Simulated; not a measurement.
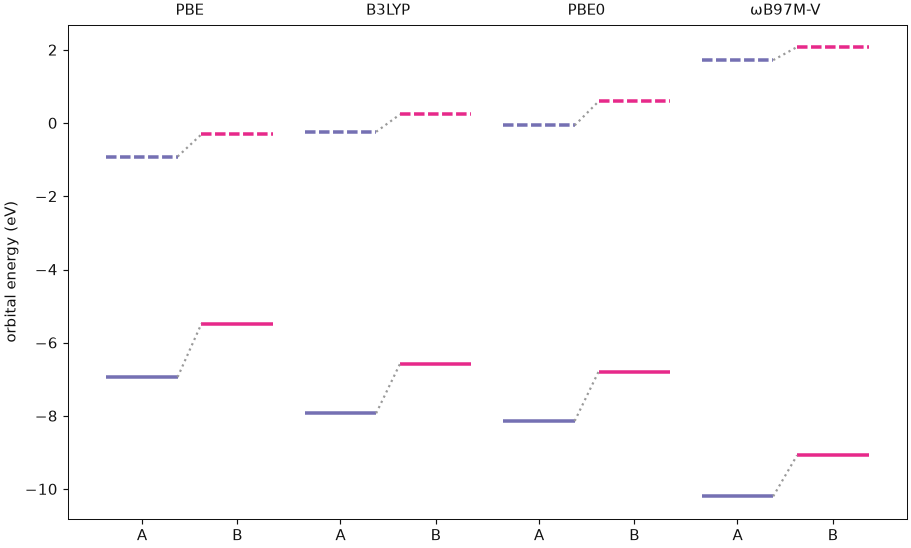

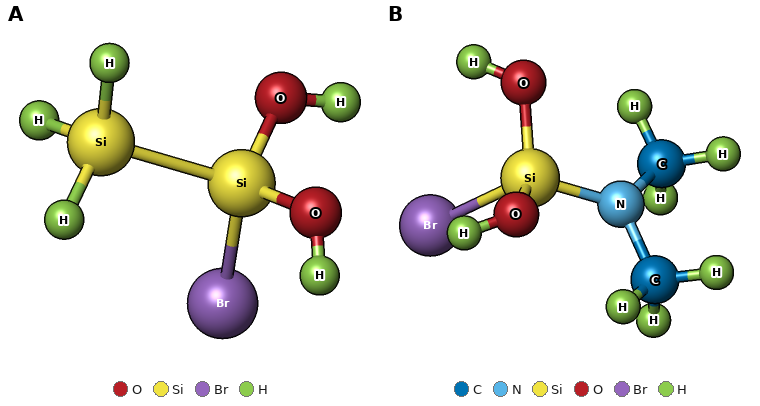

One change: A, Si₂H₅O₂Br (SMILES O[Si](O)([SiH3])Br), becomes B, C₂H₈BrNO₂Si (SMILES CN(C)[Si](O)(O)Br). SiH₃ on Si is replaced by C₂H₆N (bound through N). HOMO (solid) and LUMO (dashed) computed in def2-TZVPP at PBE0-D4/def2-TZVP geometries, both minima by their frequencies, gas phase. Empty levels above zero depend strongly on the basis.

### What does the change do to HOMO and LUMO?

PBE: the HOMO rises by 1.46 eV, the LUMO rises by 0.61 eV, and the separation goes from 6.02 to 5.17 eV. B3LYP: the HOMO rises by 1.35 eV, the LUMO rises by 0.48 eV, and the separation goes from 7.69 to 6.81 eV. PBE0: the HOMO rises by 1.35 eV, the LUMO rises by 0.65 eV, and the separation goes from 8.08 to 7.38 eV. ωB97M-V: the HOMO rises by 1.12 eV, the LUMO rises by 0.36 eV, and the separation goes from 11.92 to 11.16 eV.

### Do the functionals agree on the effect?

They agree on the direction for both levels; the HOMO shift lies between 1.12 and 1.46 eV and the LUMO shift between 0.36 and 0.65 eV, while the separations themselves differ by up to 6.0 eV between functionals.

Known limits of this run: one conformer of each flexible molecule.
